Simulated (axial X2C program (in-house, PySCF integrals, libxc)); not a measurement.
**AtCl⁻: relativistic diatomic calculation**

AtCl⁻, single determinant with M_S = 1/2 and |Λ| = 0. Computed at this level: PBE0, spin-free X2C-1e, At dyall-acv3z, Cl dyall-av3z (cores contracted) (axial X2C program (in-house, PySCF integrals, libxc)).

### Key numbers

- outcome: converged
- bond length rₑ: 2.942 Å
- ωₑ: 165.5 cm⁻¹
- energy at the minimum: −23335.27792 hartree
- depth below the fragments: 1.31 eV
- largest ⟨S²⟩ along the curve: 0.75
- hardware: 1 thread of Arm Neoverse V2, 24 GiB of memory available, shared host
- wall time: 4.5 s

### Remarks

Caveats: 6 of the 10 points asked for were kept.

### Input
```
{"zs": [85, 17], "q": -1, "bas": ["dyall-acv3z", "dyall-av3z"], "levels": ["PBE0", "HF", "PW91"], "cc": true, "r0": 2.46, "thr": -1.0, "nmax": 90, "npts": 10, "nst": 2, "ntry": 6}
```

The line is the task of a batch: nuclear charges, charge, bases, the levels to run, a first guess of the distance and further settings. This report covers PBE0 without spin-orbit coupling. The log is that of the reference distance 3.036 Å, started from orbitals converged before.

The run was one of a batch that the task file lists, launched with:
```bash
python <driver script> task.json out
```

### The program's output
```
spin-free X2C-1e  PBE0
basis functions 226  fitting functions 1215  grid points 5089
iter        total energy     max residual
   1     -23335.277490496     9.13e-06
   2     -23335.277490500     4.00e-06
   3     -23335.277490501     2.22e-06
converged
one-electron -32382.08720451  Coulomb 9244.35491701  exact exchange -110.64629549  xc functional -338.76355500  nuclear repulsion 251.86464749
```

### The points of the curve

```
R (Å)    E (hartree)  dipole (D; origin at the first atom, positive when the second is positive)  highest filled (eV)  lowest empty (eV)
2.763  −23335.275651                                                                       −6.36                −1.06               1.54
2.854  −23335.277434                                                                       −6.83                −1.34               1.28
2.945  −23335.277918                                                                       −7.26                −1.60               1.04
3.036  −23335.277491                                                                       −7.68                −1.83               0.82
3.142  −23335.276206                                                                       −8.14                −2.07               0.58
3.248  −23335.274412                                                                       −8.57                −2.28               0.36
```

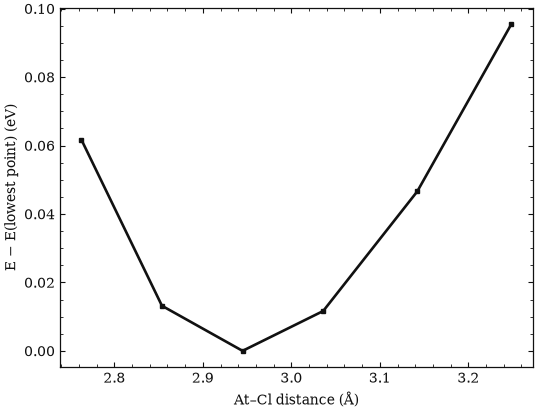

**Figure 1.** Energy at 6 bond lengths, for one set of occupations held fixed; the line joins the points. A polynomial of degree 4 through 6 points gives rₑ = 2.942 Å, ωₑ = 165.5 cm⁻¹, ωₑxₑ = 1.0 cm⁻¹ and Bₑ = 0.06496 cm⁻¹. The minimum lies 1.31 eV below At + Cl⁻, each computed as one determinant at the same level.

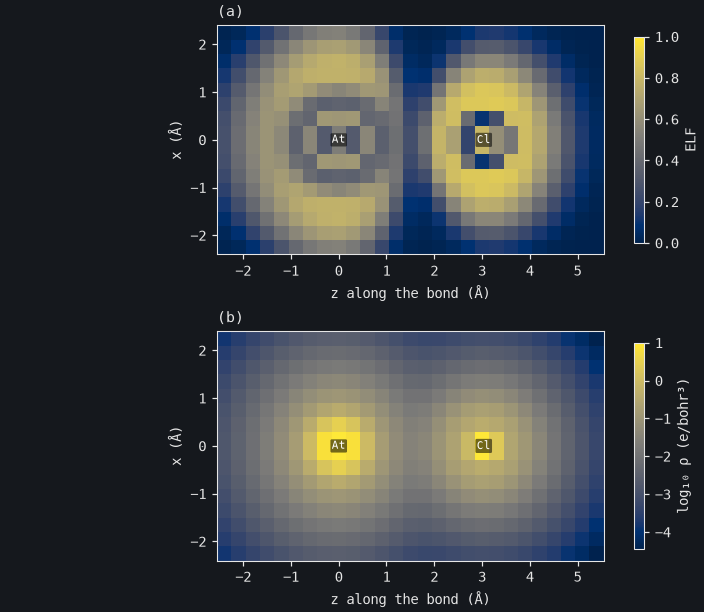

**Figure 2.** (a) electron localisation function; (b) electron density on a logarithmic scale, in a plane that holds the axis, at 3.04 Å, on points 0.3 Å apart (one half computed, the other mirrored); the structure near the nuclei is finer than these points.

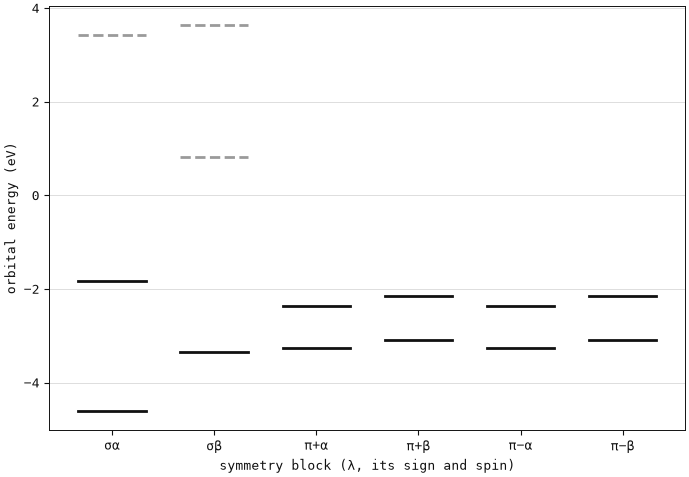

**Figure 3.** Orbital energies near the frontier at 3.04 Å, filled (solid) and empty (dashed); a label such as π−α means λ = −1 and α spin. The highest filled orbital (σα; 57 % At p, 32 % Cl p) lies at −1.83 eV, the lowest empty one (σβ; 57 % At p, 30 % Cl p) at 0.82 eV.
